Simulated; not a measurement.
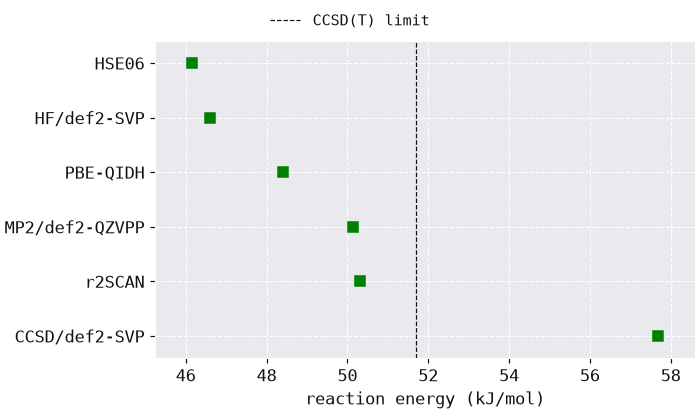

Electronic reaction energy of SnSiH₃O₄Cl₃ (O[Si](O)(O)[O][Sn]([Cl])([Cl])[Cl]) + BNH₄ (BN) → SnNH₂Cl₃ ([NH2][Sn]([Cl])([Cl])[Cl]) + BSiH₅O₄ (BO[Si](O)(O)O) (SMILES in brackets) at several levels (functionals in def2-TZVPP unless a basis is named), isolated molecules at PBE0-D4 triple-zeta geometries, minima by their frequencies, no zero-point or thermal terms. The line is frozen-core CCSD(T) at the basis limit (MP2 extrapolated from triple and quadruple zeta, plus CCSD(T) less MP2 in a smaller set). PBE-QIDH holds a correlation term that converges slowly with the basis, so part of the distance to the limit is basis error. No dispersion term is added to PBE-QIDH. The distance of HF/def2-SVP, MP2/def2-QZVPP and CCSD/def2-SVP to the limit includes basis error. Core potentials past Kr.

What do zero-point energy and temperature add?

Zero-point change −4.3 kJ/mol; at 298.15 K and 1 bar the CCSD(T) limit plus thermal terms gives an enthalpy of reaction of 47.6 and a free energy of 38.5 kJ/mol (harmonic PBE0-D4 modes, ideal gas).

What range do the values span, the line included?

From 46.2 kJ/mol (HSE06) to 57.7 kJ/mol (CCSD/def2-SVP).

Known limits of this run: outer-core shells are correlated without core-valence functions, which makes the correlated values less sure; spin-orbit coupling is left out, and with Sn it can shift these values; one conformer of each flexible molecule.
